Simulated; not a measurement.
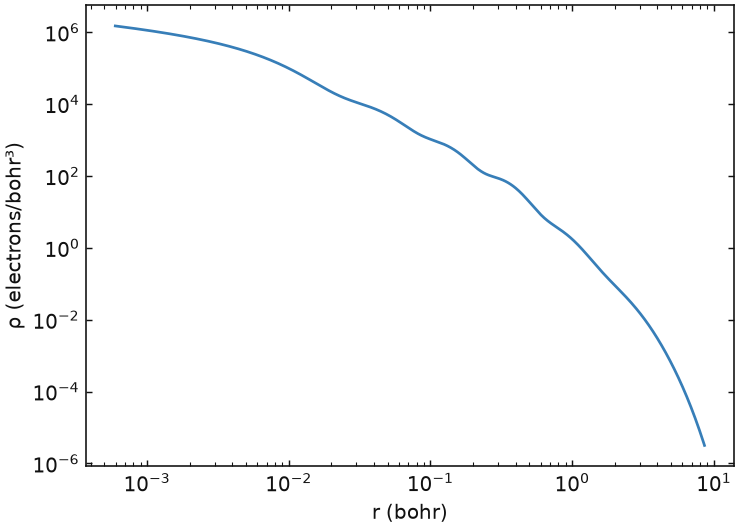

The neutral polonium atom in the configuration [Xe] 4f14 5d10 6s2 6p4 (6p1/2: 2, 6p3/2: 2). The calculation used the in-house radial solver at this level: Dirac Kohn-Sham, PBE, spin-unpolarised, spherical densities, finite nucleus.

The plot shows the electron density ρ(r) on a logarithmic scale.

Question: Describe it and give its main numbers.

Answer: The density falls from 1.5×10⁶ electrons/bohr³ at the inner end (r = 0.00060 bohr) to 0.001 at r = 4.70 bohr, a common measure of the size of an atom or ion. The highest occupied orbital, 6p3/2 (⟨r⟩ = 2.98 bohr, −4.75 eV), is also the most diffuse and sets the fall-off far out: over the last part drawn ln ρ falls by 1.4 per bohr, against 2√(−2ε) = 1.2 for the pure exponential. The steps in the slope mark the shells; the radial density has its minima at 0.020, 0.085 and 0.24 bohr.

Cost: the run behind this took 2.4 s on one thread (processor not recorded).
